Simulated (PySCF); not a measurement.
# C4H5FOSi: one change and its effect

System: C4H5FOSi, SMILES C#CC(=C)O[SiH2]F.
Method of the first run: GIAO PBE0/STO-3G NMR shielding, non-relativistic, gas phase (PySCF 2.14.0).

The geometry comes from this level: PBE0-D3(BJ)/def2-SVP. Text and figures count atoms from 1; the logs count them from 0 in places.

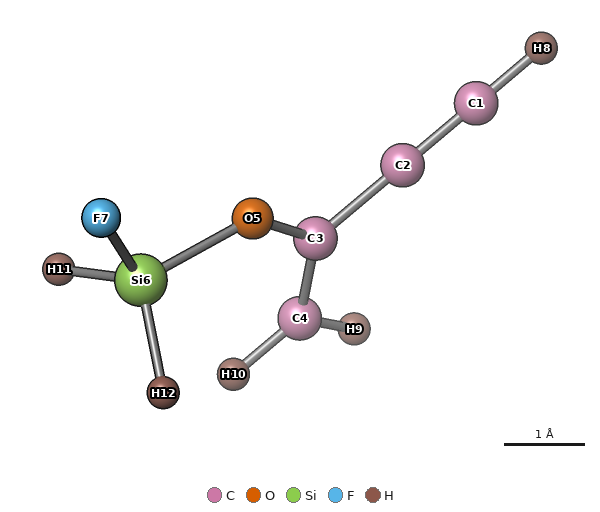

Fig. 1: The structure as given in the input (ball-and-stick view, seen at a tilt; atoms are numbered from 1 in the order of the input). Bond lengths as drawn: C–C 1.21 to 1.43 Å, C–H 1.07 to 1.09 Å, C–O 1.35 Å, F–Si 1.61 Å, H–Si 1.48 Å and O–Si 1.67 Å.

## Input, the first run
```
{"job": {"kind": "nmr", "xc": "PBE0", "basis": "STO-3G", "pop": true}, "charge": 0, "multiplicity": 1}
C      2.003302     1.591161     0.662146
C      1.183596     0.773222     0.305246
C      0.215417    -0.194547    -0.120511
C      0.570321    -1.330902    -0.745975
O     -1.058648     0.158090     0.170213
Si    -2.468090    -0.639455    -0.220456
F     -3.649899     0.295025     0.349454
H      2.728056     2.318919     0.978298
H      1.621177    -1.538921    -0.943157
H     -0.168425    -2.069299    -1.067425
H     -2.606259    -0.745200    -1.694463
H     -2.528863    -1.953267     0.466596
```

The first line tells a small driver script what to run in PySCF; the rest is the geometry in Å.

Command:
```bash
OMP_NUM_THREADS=1 python <driver script> task.json out
```

Hardware: 1 CPU thread, shared host.

## Output (the first run)
```
coarse grid: 11240 points
cycle   1  E = -611.6176169468  dE =  1.024e+00  |g| = 6.304e-01  |ddm| = 4.768e+00
cycle   2  E = -611.5234837122  dE =  9.413e-02  |g| = 9.153e-01  |ddm| = 2.197e+00
cycle   3  E = -611.7616437101  dE = -2.382e-01  |g| = 1.893e-01  |ddm| = 1.311e+00
cycle   4  E = -611.7718303555  dE = -1.019e-02  |g| = 6.606e-02  |ddm| = 3.326e-01
cycle   5  E = -611.7731690392  dE = -1.339e-03  |g| = 1.760e-02  |ddm| = 9.748e-02
cycle   6  E = -611.7732253547  dE = -5.632e-05  |g| = 1.118e-02  |ddm| = 2.741e-02
cycle   7  E = -611.7732600873  dE = -3.473e-05  |g| = 1.760e-03  |ddm| = 1.253e-02
cycle   8  E = -611.7732610525  dE = -9.652e-07  |g| = 2.862e-04  |ddm| = 2.616e-03
final grid: 106432 points
cycle   9  E = -611.7251576437  dE = -2.112e-06  |g| = 4.887e-03  |ddm| = 1.370e-02
cycle  10  E = -611.7251476012  dE =  1.004e-05  |g| = 7.406e-03  |ddm| = 1.622e-02
cycle  11  E = -611.7251645331  dE = -1.693e-05  |g| = 1.152e-03  |ddm| = 1.092e-02
cycle  12  E = -611.7251649683  dE = -4.352e-07  |g| = 1.151e-04  |ddm| = 1.577e-03
cycle  13  E = -611.7251649721  dE = -3.828e-09  |g| = 3.254e-05  |ddm| = 1.668e-04
cycle  14  E = -611.7251649722  dE = -1.494e-10  |g| = 2.322e-05  |ddm| = 5.260e-05
converged SCF energy = -611.7251649722

GIAO shielding tensors (ppm)
atom      isotropic    diamagn.    paramagn.     s11        s22        s33       span
  0 C      159.059     265.156    -106.097    122.425    129.489    225.261    102.835
  1 C      174.133     265.489     -91.357    110.842    117.436    294.120    183.278
  2 C      119.771     254.547    -134.776     52.745    137.897    168.671    115.926
  3 C      141.045     254.528    -113.484     56.975    157.201    208.957    151.982
  4 O      327.456     379.868     -52.412    159.972    391.771    430.624    270.652
  5 Si     539.311     866.370    -327.060    470.051    537.573    610.308    140.257
  6 F      518.686     453.178      65.508    356.551    546.262    653.246    296.695
  7 H       29.299      30.671      -1.371     25.106     25.708     37.084     11.978
  8 H       28.077      30.989      -2.911     25.620     25.696     32.916      7.296
  9 H       28.800      32.687      -3.887     26.320     26.376     33.704      7.384
 10 H       29.438      30.769      -1.331     25.474     27.147     35.692     10.219
 11 H       29.406      30.752      -1.346     25.424     27.097     35.697     10.273
```

For the second run the input was changed thus:
```diff
-"basis": "STO-3G"
+"basis": "pcSseg-2"
```

What does this change do to the results?

The total energy of the second run is 4974.9 kcal/mol lower, which measures the change of settings and not a stability. The HOMO goes from −4.04 to −7.11 eV. The LUMO goes from 2.68 to −1.05 eV. The dipole moment goes from 1.11 to 1.90 D. Of all shieldings, the largest change is that of Si6, by −171.4 ppm. The number of SCF iterations is the same. The basis functions go from 44 to 329.

## Output (the second run)
```
coarse grid: 11240 points
cycle   1  E = -619.5264946994  dE =  8.867e-01  |g| = 8.481e-01  |ddm| = 2.670e+00
cycle   2  E = -619.3891285195  dE =  1.374e-01  |g| = 1.255e+00  |ddm| = 1.501e+00
cycle   3  E = -619.6473761433  dE = -2.582e-01  |g| = 1.349e-01  |ddm| = 1.021e+00
cycle   4  E = -619.6503077107  dE = -2.932e-03  |g| = 6.027e-02  |ddm| = 1.229e-01
cycle   5  E = -619.6510700941  dE = -7.624e-04  |g| = 2.351e-02  |ddm| = 5.529e-02
cycle   6  E = -619.6512001112  dE = -1.300e-04  |g| = 3.721e-03  |ddm| = 2.361e-02
cycle   7  E = -619.6512018126  dE = -1.701e-06  |g| = 2.171e-03  |ddm| = 4.499e-03
final grid: 106432 points
cycle   8  E = -619.6532367950  dE = -6.286e-05  |g| = 8.250e-03  |ddm| = 5.726e-02
cycle   9  E = -619.6531979552  dE =  3.884e-05  |g| = 1.526e-02  |ddm| = 1.467e-02
cycle  10  E = -619.6532507699  dE = -5.281e-05  |g| = 2.214e-03  |ddm| = 1.065e-02
cycle  11  E = -619.6532519095  dE = -1.140e-06  |g| = 6.269e-04  |ddm| = 2.322e-03
cycle  12  E = -619.6532519794  dE = -6.983e-08  |g| = 2.382e-04  |ddm| = 6.719e-04
cycle  13  E = -619.6532519920  dE = -1.269e-08  |g| = 5.904e-05  |ddm| = 2.332e-04
cycle  14  E = -619.6532519928  dE = -7.342e-10  |g| = 1.818e-05  |ddm| = 4.826e-05
converged SCF energy = -619.6532519928

GIAO shielding tensors (ppm)
atom      isotropic    diamagn.    paramagn.     s11        s22        s33       span
  0 C       99.259     265.522    -166.263     38.533     43.744    215.500    176.967
  1 C       99.216     260.917    -161.701     -3.351      2.861    298.139    301.490
  2 C       32.393     248.421    -216.028    -76.570     71.798    101.952    178.522
  3 C       76.225     257.429    -181.204    -24.181    104.113    148.742    172.923
  4 O      191.961     394.436    -202.475    147.201    212.710    215.971     68.769
  5 Si     367.877     874.793    -506.916    343.254    373.254    387.123     43.869
  6 F      355.443     464.857    -109.415    287.217    376.356    402.756    115.539
  7 H       28.499      32.369      -3.869     24.490     24.693     36.315     11.825
  8 H       26.291      30.456      -4.165     24.519     24.583     29.771      5.252
  9 H       26.727      32.338      -5.611     23.959     25.150     31.071      7.112
 10 H       25.993      28.348      -2.355     23.047     24.608     30.325      7.279
 11 H       25.973      28.297      -2.324     22.937     24.610     30.371      7.434
```

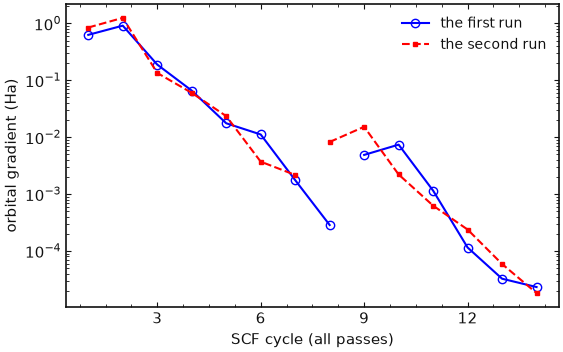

Fig. 2: Convergence of the two runs: orbital gradient against the SCF cycle. A break in a curve parts two SCF passes (coarse and final grid). The first run takes 14 cycles in all, and the second run takes 14.

## The two runs side by side

| quantity | the first run | the second run |
| --- | --- | --- |
| outcome | converged | converged |
| total energy (hartree) | −611.725165 | −619.653252 |
| HOMO (eV) | −4.04 | −7.11 |
| LUMO (eV) | 2.68 | −1.05 |
| dipole moment (D) | 1.11 | 1.90 |
| shielding of C1 (ppm) | 159.1 | 99.3 |
| shielding of C2 (ppm) | 174.1 | 99.2 |
| shielding of C3 (ppm) | 119.8 | 32.4 |
| shielding of C4 (ppm) | 141.0 | 76.2 |
| shielding of O5 (ppm) | 327.5 | 192.0 |
| shielding of Si6 (ppm) | 539.3 | 367.9 |
| shielding of F7 (ppm) | 518.7 | 355.4 |
| SCF iterations | 14 | 14 |
| basis functions | 44 | 329 |
| wall time (shared host) | 4 s | 60 s |

Hardware for the timed runs behind this: one thread of Arm Neoverse V1. The machines were shared with other jobs.
